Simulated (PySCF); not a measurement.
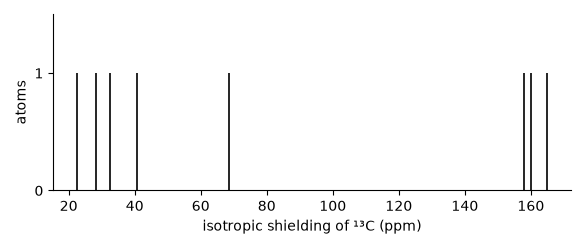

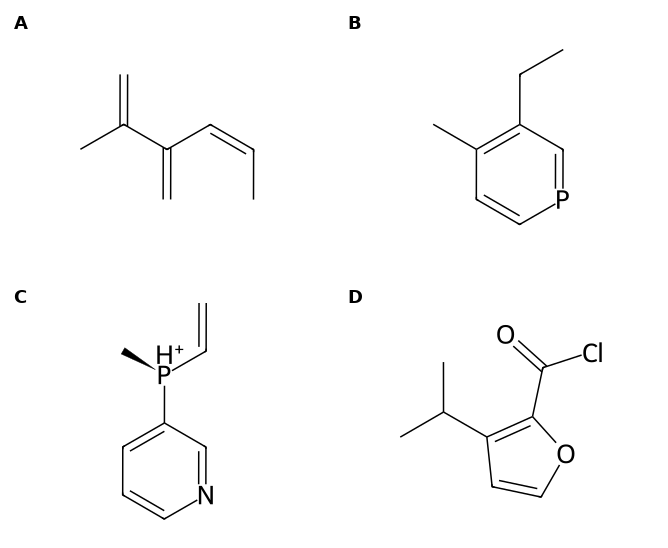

The sticks are computed shieldings of one of the molecules, for one fixed geometry (GFN2-xTB) with near-equal lines merged to their mean. Low shielding means a high chemical shift. Method: GIAO PBE0/pcSseg-1 NMR shielding, non-relativistic, gas phase (PySCF 2.14.0).

**Which molecule gives this pattern?**

D, `CC(C)c1ccoc1C(=O)Cl`. Its 8 C atoms give lines at 22.4, 28.3, 32.7, 40.8, 68.5, 157.9, 160.2, 164.9 ppm.

The geometry is semi-empirical. Around P such bond lengths and angles can be off by a tenth of an ångström or more and by several degrees, and values that hang on the shape move with them.

Time and hardware: 4 timed runs behind this (PBE0/pcSseg-1 NMR shielding; inputs of 20 to 21 atoms) needed 2.1 to 3.4 min of wall time each, on one thread (processor not recorded).
